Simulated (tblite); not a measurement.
## CH7N2OSi: geometry relaxation (part 2 of 2)

CH7N2OSi, multiplicity 2; GFN2-xTB geometry optimisation, gas phase (tblite 0.8.0). 

Geometry of the input (Å):
```
C  0.7655  -0.2258  -0.3400
N  -0.3873  0.5978  -0.1469
Si -1.8955  0.1045  0.3993
O  0.8382  -1.5382  0.0574
N  1.9210  0.3334  -1.0099
H  -0.4750  1.2532  -0.8944
H  -2.5337  -0.7473  -0.6694
H  -2.7212  1.3323  0.5482
H  -1.8015  -0.5940  1.6925
H  1.6327  -1.9447  -0.3082
H  1.8650  1.3539  -0.9343
H  2.7737  0.0462  -0.5228
```

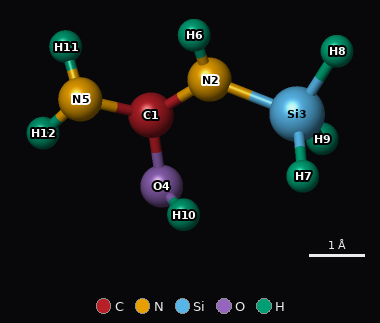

The geometry at step 114 of the log (ball-and-stick view, seen at an oblique angle; atoms are numbered from 1 in the order of the input).

## Trajectory as extended XYZ, continued
```
12
Properties=species:S:1:pos:R:3:forces:R:3 step=72 energy=-470.93017
C     0.9253    0.0394   -0.0067   -0.0090  -0.0150   0.0020
N    -0.3005    0.6832   -0.0808   -0.0040  -0.0050   0.0020
Si   -1.8107   -0.0729    0.2971   -0.0110  -0.0030   0.0040
O     0.8580   -1.2811    0.3404    0.0160   0.0020   0.0180
N     1.8761    0.3421   -1.0291   -0.0030   0.0370   0.0060
H    -0.2593    1.6192   -0.4470    0.0130  -0.0030  -0.0170
H    -2.1466   -1.1494   -0.6516    0.0050   0.0110   0.0090
H    -2.7511    1.0396    0.1735    0.0000  -0.0030  -0.0070
H    -1.7640   -0.6261    1.6497    0.0150  -0.0050  -0.0020
H     0.5743   -1.8356   -0.4049   -0.0140  -0.0020  -0.0180
H     2.0245    1.3393   -1.1218    0.0170  -0.0200  -0.0020
H     2.7558   -0.1263   -0.8472   -0.0240   0.0060   0.0060
12
Properties=species:S:1:pos:R:3:forces:R:3 step=78 energy=-470.93065
C     0.9252    0.0417   -0.0026   -0.0080   0.0050   0.0060
N    -0.3011    0.6847   -0.0732    0.0020   0.0180  -0.0030
Si   -1.8126   -0.0728    0.2980    0.0130  -0.0060   0.0070
O     0.8641   -1.2798    0.3414   -0.0030  -0.0060  -0.0340
N     1.8705    0.3492   -1.0283   -0.0110   0.0090  -0.0100
H    -0.2564    1.6157   -0.4531   -0.0110  -0.0230  -0.0040
H    -2.1403   -1.1527   -0.6489   -0.0060   0.0050   0.0000
H    -2.7536    1.0374    0.1657   -0.0060  -0.0010   0.0000
H    -1.7642   -0.6270    1.6505    0.0090   0.0040  -0.0060
H     0.5711   -1.8298   -0.4050   -0.0050   0.0050   0.0240
H     2.0376    1.3438   -1.1108    0.0030  -0.0060   0.0150
H     2.7414   -0.1389   -0.8622    0.0220  -0.0060   0.0050
12
Properties=species:S:1:pos:R:3:forces:R:3 step=84 energy=-470.93137
C     0.9248    0.0460   -0.0055    0.0190  -0.0110  -0.0100
N    -0.2998    0.6920   -0.0613    0.0030  -0.0170  -0.0090
Si   -1.8074   -0.0765    0.2999   -0.0210   0.0070  -0.0180
O     0.8717   -1.2762    0.3332    0.0020  -0.0110   0.0270
N     1.8668    0.3625   -1.0315    0.0510  -0.0150   0.0230
H    -0.2625    1.6082   -0.4749    0.0000   0.0090  -0.0110
H    -2.1236   -1.1599   -0.6473   -0.0200  -0.0030   0.0030
H    -2.7555    1.0262    0.1575   -0.0080  -0.0040   0.0060
H    -1.7531   -0.6266    1.6520    0.0050  -0.0080   0.0170
H     0.5305   -1.8261   -0.3925   -0.0110   0.0250  -0.0080
H     2.0631    1.3542   -1.0778   -0.0040   0.0140   0.0010
H     2.7267   -0.1522   -0.8803   -0.0160   0.0120  -0.0210
12
Properties=species:S:1:pos:R:3:forces:R:3 step=90 energy=-470.93310
C     0.9278    0.0463   -0.0068   -0.0060   0.0100  -0.0030
N    -0.2994    0.6875   -0.0744   -0.0110   0.0020  -0.0200
Si   -1.8064   -0.0799    0.2989    0.0100   0.0010   0.0090
O     0.8760   -1.2780    0.3229    0.0480   0.0260   0.0100
N     1.8819    0.3805   -1.0159   -0.0180   0.0160  -0.0070
H    -0.2681    1.5867   -0.5265    0.0020  -0.0170   0.0000
H    -2.1541   -1.1655   -0.6366   -0.0020  -0.0050   0.0000
H    -2.7635    1.0156    0.1624    0.0140   0.0030   0.0220
H    -1.7054   -0.6307    1.6494   -0.0300   0.0070  -0.0130
H     0.4717   -1.8085   -0.3833   -0.0190  -0.0230  -0.0180
H     2.0897    1.3715   -1.0325    0.0100  -0.0260   0.0110
H     2.7317   -0.1539   -0.8860    0.0020   0.0070   0.0100
12
Properties=species:S:1:pos:R:3:forces:R:3 step=96 energy=-470.93481
C     0.9255    0.0508   -0.0398    0.0450   0.0240   0.0310
N    -0.3138    0.6636   -0.1270    0.0340  -0.0560   0.0010
Si   -1.8125   -0.0891    0.3009    0.0040  -0.0010  -0.0070
O     0.9288   -1.2754    0.2784   -0.1030  -0.1050  -0.1420
N     1.9093    0.4491   -0.9941    0.0390   0.0470   0.0280
H    -0.2982    1.5075   -0.6753   -0.0150   0.0440  -0.0130
H    -2.2267   -1.1792   -0.6054   -0.0040  -0.0090  -0.0010
H    -2.7594    1.0148    0.2091   -0.0270   0.0390  -0.0030
H    -1.6470   -0.6345    1.6454   -0.0200  -0.0160   0.0100
H     0.3671   -1.7907   -0.3328    0.1030   0.0640   0.1330
H     2.1926    1.4160   -0.8657   -0.0080  -0.0990  -0.0290
H     2.7162   -0.1614   -0.9220   -0.0490   0.0670  -0.0090
12
Properties=species:S:1:pos:R:3:forces:R:3 step=102 energy=-470.93671
C     0.9297    0.0496   -0.0331   -0.0050   0.0020  -0.0010
N    -0.3123    0.6587   -0.1238   -0.0020   0.0060   0.0080
Si   -1.8164   -0.0857    0.2995    0.0010  -0.0060  -0.0040
O     0.9310   -1.2764    0.2893   -0.0050  -0.0110  -0.0260
N     1.9029    0.4384   -1.0024    0.0000   0.0020   0.0030
H    -0.2955    1.5283   -0.6325    0.0110  -0.0240   0.0090
H    -2.2144   -1.1783   -0.6118   -0.0050   0.0140   0.0070
H    -2.7597    1.0244    0.2017    0.0030  -0.0020  -0.0070
H    -1.6810   -0.6336    1.6479   -0.0070  -0.0040  -0.0030
H     0.4029   -1.8019   -0.3365    0.0060   0.0150   0.0270
H     2.1782    1.4079   -0.9004   -0.0030   0.0040  -0.0080
H     2.7163   -0.1596   -0.9264    0.0050   0.0030  -0.0020
12
Properties=species:S:1:pos:R:3:forces:R:3 step=108 energy=-470.93743
C     0.9375    0.0465   -0.0338    0.0130  -0.0120   0.0040
N    -0.3069    0.6507   -0.1159    0.0090   0.0070  -0.0010
Si   -1.8176   -0.0863    0.2974   -0.0030   0.0030   0.0170
O     0.9500   -1.2812    0.2797   -0.0010  -0.0260  -0.0110
N     1.9071    0.4454   -1.0033   -0.0200   0.0180  -0.0020
H    -0.2879    1.5133   -0.6352   -0.0180   0.0210  -0.0050
H    -2.2275   -1.1733   -0.6117   -0.0040  -0.0190  -0.0270
H    -2.7583    1.0250    0.1997    0.0090   0.0180  -0.0100
H    -1.6959   -0.6398    1.6446    0.0140  -0.0030   0.0030
H     0.3803   -1.7985   -0.3156    0.0090   0.0140   0.0250
H     2.1768    1.4174   -0.9037   -0.0160  -0.0210   0.0080
H     2.7241   -0.1478   -0.9305    0.0070  -0.0020  -0.0020
12
Properties=species:S:1:pos:R:3:forces:R:3 step=114 energy=-470.93813
C     0.9437    0.0410   -0.0402   -0.0050   0.0130   0.0100
N    -0.3013    0.6450   -0.1104   -0.0130  -0.0120   0.0050
Si   -1.8167   -0.0894    0.2949   -0.0070  -0.0040  -0.0060
O     0.9680   -1.2883    0.2674   -0.0100  -0.0010  -0.0200
N     1.9080    0.4556   -1.0081    0.0120  -0.0360   0.0180
H    -0.2879    1.5050   -0.6356    0.0010  -0.0030   0.0040
H    -2.2322   -1.1762   -0.6174    0.0020   0.0160   0.0040
H    -2.7467    1.0316    0.1893    0.0140  -0.0130   0.0040
H    -1.6958   -0.6497    1.6411    0.0070   0.0100  -0.0230
H     0.3418   -1.7958   -0.2770    0.0200   0.0170   0.0200
H     2.1721    1.4272   -0.8933   -0.0030  -0.0070   0.0020
H     2.7287   -0.1346   -0.9391   -0.0180   0.0190  -0.0180
12
Properties=species:S:1:pos:R:3:forces:R:3 step=120 energy=-470.93847
C     0.9468    0.0413   -0.0353   -0.0020   0.0040  -0.0020
N    -0.2998    0.6422   -0.1021    0.0020   0.0030   0.0000
Si   -1.8183   -0.0914    0.2909    0.0060  -0.0010  -0.0050
O     0.9777   -1.2887    0.2682   -0.0100   0.0040   0.0000
N     1.9037    0.4582   -1.0091    0.0010   0.0030  -0.0010
H    -0.2871    1.5037   -0.6250    0.0080  -0.0020  -0.0020
H    -2.2316   -1.1764   -0.6228   -0.0030   0.0030  -0.0030
H    -2.7431    1.0317    0.1801   -0.0060   0.0000   0.0040
H    -1.6991   -0.6481    1.6372   -0.0010  -0.0110   0.0020
H     0.3377   -1.7928   -0.2618    0.0060   0.0010   0.0100
H     2.1729    1.4277   -0.8902    0.0020  -0.0050  -0.0020
H     2.7220   -0.1358   -0.9584   -0.0030   0.0010  -0.0020
12
Properties=species:S:1:pos:R:3:forces:R:3 step=126 energy=-470.93871
C     0.9490    0.0443   -0.0355    0.0010   0.0010   0.0000
N    -0.2983    0.6434   -0.0969   -0.0020   0.0000  -0.0020
Si   -1.8183   -0.0932    0.2869   -0.0020  -0.0010  -0.0010
O     0.9870   -1.2840    0.2729    0.0040  -0.0050   0.0010
N     1.9000    0.4661   -1.0126   -0.0050  -0.0050  -0.0010
H    -0.2836    1.5013   -0.6260   -0.0110  -0.0010   0.0020
H    -2.2349   -1.1749   -0.6298    0.0050   0.0050  -0.0050
H    -2.7442    1.0293    0.1777    0.0000   0.0010   0.0080
H    -1.7020   -0.6584    1.6308    0.0040  -0.0010  -0.0080
H     0.3305   -1.7907   -0.2338    0.0010   0.0070   0.0060
H     2.1863    1.4282   -0.8755    0.0050   0.0130  -0.0070
H     2.7104   -0.1397   -0.9866    0.0030  -0.0130   0.0070
12
Properties=species:S:1:pos:R:3:forces:R:3 step=132 energy=-470.93916
C     0.9522    0.0474   -0.0362    0.0020   0.0060  -0.0080
N    -0.2966    0.6439   -0.0986   -0.0040  -0.0150   0.0190
Si   -1.8176   -0.0934    0.2790   -0.0140  -0.0090  -0.0010
O     1.0014   -1.2802    0.2767   -0.0080   0.0180   0.0050
N     1.9005    0.4708   -1.0145    0.0050   0.0050  -0.0080
H    -0.2859    1.4937   -0.6406    0.0040   0.0060   0.0000
H    -2.2384   -1.1564   -0.6561   -0.0130  -0.0140  -0.0170
H    -2.7500    1.0261    0.2005    0.0180   0.0060   0.0040
H    -1.6883   -0.6878    1.6083    0.0020  -0.0030   0.0070
H     0.3046   -1.7826   -0.1770    0.0050   0.0110  -0.0010
H     2.1928    1.4308   -0.8719    0.0060  -0.0050  -0.0080
H     2.7070   -0.1407   -0.9980   -0.0030  -0.0060   0.0090
12
Properties=species:S:1:pos:R:3:forces:R:3 step=138 energy=-470.94027
C     0.9629    0.0624   -0.0306   -0.0180  -0.0020   0.0010
N    -0.2902    0.6490   -0.0721   -0.0090  -0.0030  -0.0070
Si   -1.8201   -0.1041    0.2526    0.0220  -0.0080   0.0000
O     1.0301   -1.2559    0.3133    0.0830   0.0360   0.0550
N     1.8898    0.4629   -1.0386   -0.0090   0.0120   0.0090
H    -0.2836    1.5027   -0.6086   -0.0050   0.0100  -0.0030
H    -2.2453   -1.1246   -0.7299   -0.0060   0.0250   0.0080
H    -2.7404    1.0280    0.2327    0.0140  -0.0110  -0.0100
H    -1.6933   -0.7602    1.5539    0.0000  -0.0040   0.0000
H     0.2875   -1.7567   -0.0552   -0.0760  -0.0560  -0.0430
H     2.1925    1.4227   -0.9191    0.0080   0.0050  -0.0120
H     2.6919   -0.1546   -1.0267   -0.0030  -0.0030   0.0010
12
Properties=species:S:1:pos:R:3:forces:R:3 step=144 energy=-470.94074
C     0.9628    0.0680   -0.0295    0.0030   0.0000   0.0050
N    -0.2910    0.6515   -0.0717   -0.0030   0.0030  -0.0050
Si   -1.8185   -0.1076    0.2488   -0.0030  -0.0030   0.0010
O     1.0352   -1.2466    0.3275    0.0050   0.0070   0.0140
N     1.8884    0.4604   -1.0413   -0.0050   0.0090  -0.0060
H    -0.2882    1.5074   -0.6054    0.0060  -0.0110   0.0020
H    -2.2569   -1.1096   -0.7451    0.0040   0.0010  -0.0020
H    -2.7364    1.0252    0.2419   -0.0040   0.0110   0.0010
H    -1.6884   -0.7806    1.5408    0.0020  -0.0030   0.0000
H     0.2910   -1.7551   -0.0341   -0.0060  -0.0060  -0.0100
H     2.1967    1.4199   -0.9333   -0.0070  -0.0050   0.0020
H     2.6871   -0.1613   -1.0272    0.0060  -0.0020  -0.0030
12
Properties=species:S:1:pos:R:3:forces:R:3 step=150 energy=-470.94091
C     0.9613    0.0676   -0.0251    0.0000  -0.0010  -0.0050
N    -0.2923    0.6521   -0.0734    0.0030  -0.0020   0.0050
Si   -1.8191   -0.1051    0.2533   -0.0030   0.0090  -0.0040
O     1.0276   -1.2456    0.3363    0.0020   0.0060   0.0030
N     1.8868    0.4537   -1.0406    0.0070  -0.0080   0.0080
H    -0.2868    1.5078   -0.6066   -0.0020   0.0030  -0.0050
H    -2.2543   -1.1061   -0.7430    0.0010  -0.0020   0.0020
H    -2.7385    1.0282    0.2439    0.0100  -0.0060   0.0040
H    -1.6872   -0.7768    1.5457   -0.0020   0.0010  -0.0050
H     0.3052   -1.7606   -0.0598   -0.0030  -0.0100  -0.0010
H     2.1873    1.4165   -0.9438   -0.0080   0.0110   0.0010
H     2.6917   -0.1601   -1.0153   -0.0050  -0.0030  -0.0040
12
Properties=species:S:1:pos:R:3:forces:R:3 step=156 energy=-470.94100
C     0.9620    0.0675   -0.0235   -0.0010  -0.0020   0.0020
N    -0.2911    0.6526   -0.0708    0.0000  -0.0010   0.0000
Si   -1.8194   -0.1042    0.2501    0.0000   0.0020   0.0010
O     1.0306   -1.2432    0.3450   -0.0040  -0.0040   0.0000
N     1.8851    0.4499   -1.0420   -0.0030  -0.0020  -0.0020
H    -0.2855    1.5065   -0.6071   -0.0010   0.0010  -0.0010
H    -2.2578   -1.0967   -0.7530   -0.0010  -0.0010  -0.0010
H    -2.7346    1.0320    0.2534    0.0020  -0.0010   0.0000
H    -1.6882   -0.7869    1.5364    0.0000   0.0000   0.0000
H     0.3106   -1.7637   -0.0493    0.0020   0.0020   0.0010
H     2.1766    1.4164   -0.9551    0.0030   0.0030   0.0000
H     2.6934   -0.1588   -1.0127    0.0040   0.0020  -0.0010
```

## Results in brief

```csv
quantity,value
outcome,converged
total energy,−470.9410 eV
```

Hardware used: one thread of Arm Neoverse V1. The host was shared with other jobs.
